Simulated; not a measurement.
## Geometry relaxation of CH3AlF

CH3AlF, multiplicity 2, computed with B3LYP/def2-SVP, UKS.

Figures and captions count atoms from 1; the log counts them from 0 in places.

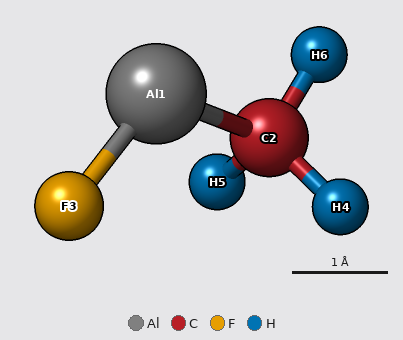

Fig. 1: The structure as given in the input (ball-and-stick view, seen at a tilt; atoms are numbered from 1 in the order of the input). Sticks mark near contacts.

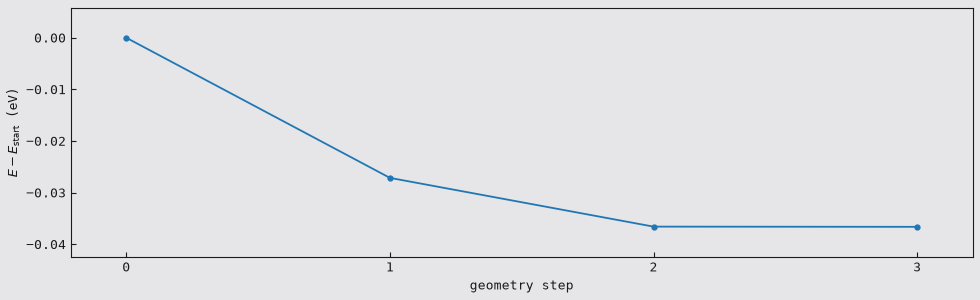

Fig. 2: Progress of the relaxation, step by step (the first geometry is step 0 here and step 1 in the log).

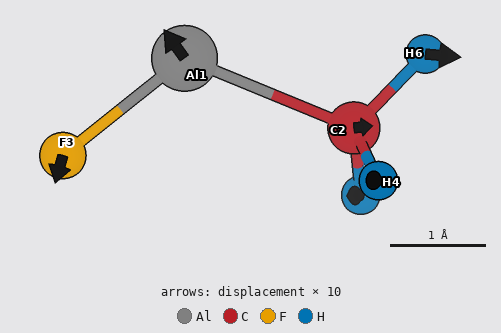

Fig. 3: The starting structure with the displacements as black arrows, magnified 10 times (ball-and-stick view, seen on its broad side). The two geometries are laid on each other by the best rigid fit. Over 3 geometry steps the energy falls by 0.037 eV. The largest force component goes from 0.71 to 0.0045 eV/Å. The largest moves after the best rigid fit, 0.039 Å, are those of Al1 and H6. Largest moves by element: H 0.039 Å, Al 0.038 Å, F 0.031 Å, C 0.021 Å. Among the contacts that change: Al1–C2 1.931 → 1.982 Å, Al1–F3 1.650 → 1.678 Å, C2–H4 1.094 → 1.104 Å. Among the angles that change: C2–Al1–F3 119.2° → 117.0°. (Atoms are counted from 1 in the order of the input.)

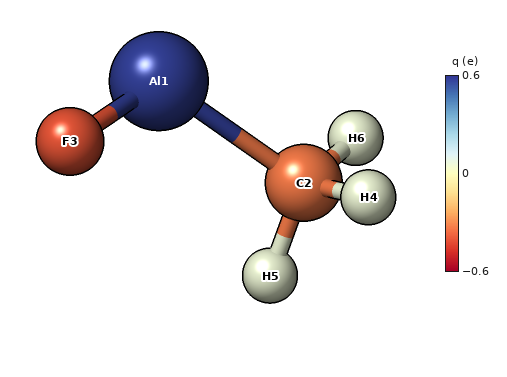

Fig. 4: Mulliken charges, as the colour of each atom (ball-and-stick view, seen at a tilt; atoms are numbered from 1 in the order of the input). By element: Al +0.57, C −0.33, F −0.40 and H +0.05 e.

These pictures come from the run below.

Input file
```yaml
basis:
  gaussian: {orbitals: def2-SVP}
crystal:
  periodic: [false, false, false]
  atoms:
    - {symbol: Al, position_ang: [0.406600, -0.178300, -0.626600]}
    - {symbol: C, position_ang: [-0.438400, -1.662200, 0.274100]}
    - {symbol: F, position_ang: [1.286200, -0.460300, -1.993400]}
    - {symbol: H, position_ang: [-1.159600, -2.156900, -0.383600]}
    - {symbol: H, position_ang: [0.298900, -2.419800, 0.555700]}
    - {symbol: H, position_ang: [-0.964600, -1.346100, 1.177300]}
magnetization: {spin_polarized: true, initial_magnetization: 1}
hamiltonian: {xc: {name: B3LYP}}
relax: {}
```

Launch command:
```bash
dft run input.yaml --threads 1 --pin off --max-ram 3480MiB --events-out events.jsonl --progress --plain --runs-dir runs
```

Log
```
The last accepted step is kept in runs//last_step.txt (removed where the run ends without a failure and the disk answers)
Functional definition: B3LYP
  name "B3LYP"
  parameter a0 = 0.2
  parameter ax = 0.72
  parameter ac = 0.81
  exchange = (1 - a0 - ax)*slater_x + ax*b88_x + a0*exact_x
  correlation = (1 - ac)*vwn_rpa_c + ac*lyp_c
631 factors; integrals over basis functions are off by at most 2.6e-4 eV
mean field evaluation 1: about -10388.1075 eV, gradient 4.3e1 eV
mean field evaluation 2: about -10376.8660 eV, gradient 6.5e1 eV
mean field evaluation 4: about -10396.1072 eV, gradient 4.3e0 eV
mean field evaluation 8: about -10396.1954 eV, gradient 6.3e-2 eV
mean field evaluation 16: about -10396.1954 eV, gradient 5.1e-5 eV
mean field -10396.19542246 eV, -382.0531349812 hartree, gradient 5.1e-5 eV, S^2 0.751827; 0 other end points of the search recorded, 0 dependent functions left out
the calculation of the forces begins
reference -10396.19563615 eV, -382.0531428341 hartree; 16, 15 occupied and 45, 46 virtual orbitals, 631 factors
relax step   1: F+E_penalty+E_count = -10396.19542246 eV  Δ(F+E_penalty+E_count) = +0.000e0 eV  max|allowed force component| = 7.109e-1 eV/Å  Δτ_max = 0.0000 Å  (25 SCF iters, accepted)
these checks for a lower state are left out or cut short: starts, cluster_reference, orbital_swaps, neighbouring_geometries, increment
631 factors; integrals over basis functions are off by at most 2.5e-4 eV
mean field -10396.22255719 eV, -382.0541321639 hartree, gradient 7.4e-5 eV, S^2 0.752004; 0 other end points of the search recorded, 0 dependent functions left out
the calculation of the forces begins
reference -10396.22277054 eV, -382.0541400045 hartree; 16, 15 occupied and 45, 46 virtual orbitals, 631 factors
relax step   2: F+E_penalty+E_count = -10396.22255719 eV  Δ(F+E_penalty+E_count) = -2.713e-2 eV  max|allowed force component| = 3.989e-1 eV/Å  Δτ_max = 0.0186 Å  (27 SCF iters, accepted)
these checks for a lower state are left out or cut short: starts, cluster_reference, orbital_swaps, neighbouring_geometries, increment
631 factors; integrals over basis functions are off by at most 2.5e-4 eV
mean field -10396.23200066 eV, -382.0544792052 hartree, gradient 7.7e-5 eV, S^2 0.752230; 0 other end points of the search recorded, 0 dependent functions left out
the calculation of the forces begins
reference -10396.23221344 eV, -382.0544870247 hartree; 16, 15 occupied and 45, 46 virtual orbitals, 631 factors
relax step   3: F+E_penalty+E_count = -10396.23200066 eV  Δ(F+E_penalty+E_count) = -9.443e-3 eV  max|allowed force component| = 3.012e-2 eV/Å  Δτ_max = 0.0216 Å  (27 SCF iters, accepted)
these checks for a lower state are left out or cut short: starts, cluster_reference, orbital_swaps, neighbouring_geometries, increment
631 factors; integrals over basis functions are off by at most 2.5e-4 eV
mean field -10396.23204102 eV, -382.0544806885 hartree, gradient 3.9e-5 eV, S^2 0.752242; 0 other end points of the search recorded, 0 dependent functions left out
the calculation of the forces begins
reference -10396.23225379 eV, -382.0544885074 hartree; 16, 15 occupied and 45, 46 virtual orbitals, 631 factors
relax step   4: F+E_penalty+E_count = -10396.23204102 eV  Δ(F+E_penalty+E_count) = -4.036e-5 eV  max|allowed force component| = 4.480e-3 eV/Å  Δτ_max = 0.0014 Å  (21 SCF iters, accepted)
631 factors; integrals over basis functions are off by at most 2.5e-4 eV
mean field evaluation 32: about -10396.2320 eV, gradient 3.9e-5 eV
mean field -10396.23204102 eV, -382.0544806885 hartree, gradient 3.9e-5 eV, S^2 0.752242; 1 other end points of the search recorded, 0 dependent functions left out
the calculation of the forces begins
reference -10396.23225379 eV, -382.0544885074 hartree; 16, 15 occupied and 45, 46 virtual orbitals, 631 factors
Total energy: -10396.23225379 eV, -382.0544885074 hartree
Atom 0 at     0.414267    -0.140712    -0.627130 Å, force     0.001838     0.000422    -0.001710 eV/Å
Atom 1 at    -0.449920    -1.670039     0.289763 Å, force    -0.004097    -0.004480     0.003410 eV/Å
Atom 2 at     1.294998    -0.482296    -2.014207 Å, force    -0.001752    -0.000145     0.002123 eV/Å
Atom 3 at    -1.165180    -2.147903    -0.402708 Å, force     0.003307     0.001722     0.001615 eV/Å
Atom 4 at     0.320251    -2.415356     0.555399 Å, force    -0.001826     0.002856    -0.001605 eV/Å
Atom 5 at    -0.985316    -1.367294     1.202383 Å, force     0.002530    -0.000375    -0.003833 eV/Å
Dipole moment:    -0.211209    -0.003457     0.312054 e Å
```

Trajectory as extended XYZ (Å, eV, eV/Å), 4 frames, from step=1 to step=4
```
6
Properties=species:S:1:pos:R:3:forces:R:3 step=1 energy=-10396.19542
Al    0.4066   -0.1783   -0.6266   -0.1658   0.6943   0.4067
C    -0.4384   -1.6622    0.2741   -0.1972  -0.3262   0.2101
F     1.2862   -0.4603   -1.9934    0.4514  -0.1831  -0.7109
H    -1.1596   -2.1569   -0.3836   -0.2496  -0.0914  -0.2631
H     0.2989   -2.4198    0.5557    0.3097  -0.1959   0.0977
H    -0.9646   -1.3461    1.1773   -0.1485   0.1023   0.2595
6
Properties=species:S:1:pos:R:3:forces:R:3 step=2 energy=-10396.22256
Al    0.4111   -0.1620   -0.6291   -0.1152   0.3660   0.2566
C    -0.4436   -1.6665    0.2810   -0.1354  -0.2421   0.1415
F     1.2923   -0.4662   -2.0045    0.2512  -0.1141  -0.3989
H    -1.1664   -2.1543   -0.3932   -0.0499  -0.0071  -0.0712
H     0.3106   -2.4206    0.5586    0.0815  -0.0314   0.0137
H    -0.9748   -1.3539    1.1907   -0.0323   0.0287   0.0583
6
Properties=species:S:1:pos:R:3:forces:R:3 step=3 energy=-10396.23200
Al    0.4143   -0.1408   -0.6278   -0.0033   0.0066   0.0077
C    -0.4493   -1.6696    0.2890   -0.0195  -0.0301   0.0198
F     1.2955   -0.4812   -2.0141    0.0062  -0.0032  -0.0105
H    -1.1660   -2.1487   -0.4019    0.0145   0.0104   0.0051
H     0.3196   -2.4163    0.5562   -0.0068   0.0147  -0.0090
H    -0.9849   -1.3670    1.2021    0.0088   0.0016  -0.0131
6
Properties=species:S:1:pos:R:3:forces:R:3 step=4 energy=-10396.23204
Al    0.4143   -0.1407   -0.6271    0.0018   0.0004  -0.0017
C    -0.4499   -1.6700    0.2898   -0.0041  -0.0045   0.0034
F     1.2950   -0.4823   -2.0142   -0.0018  -0.0001   0.0021
H    -1.1652   -2.1479   -0.4027    0.0033   0.0017   0.0016
H     0.3203   -2.4154    0.5554   -0.0018   0.0029  -0.0016
H    -0.9853   -1.3673    1.2024    0.0025  -0.0004  -0.0038
```

Summary

| quantity | value |
| --- | --- |
| outcome | converged |
| total energy | −382.054489 hartree |
| basis functions | 61 |
| largest force | 0.007 eV/Å |
| ⟨S²⟩ | 0.752 |
| SCF solution under orbital rotations | stable |
| dipole moment | 1.81 D |
| hardware | 1 thread of Intel Xeon @ 2.90GHz (Ice Lake), 32 GiB of memory available, shared host |
| wall time | 14 s |
| peak memory | 0.16 GiB |
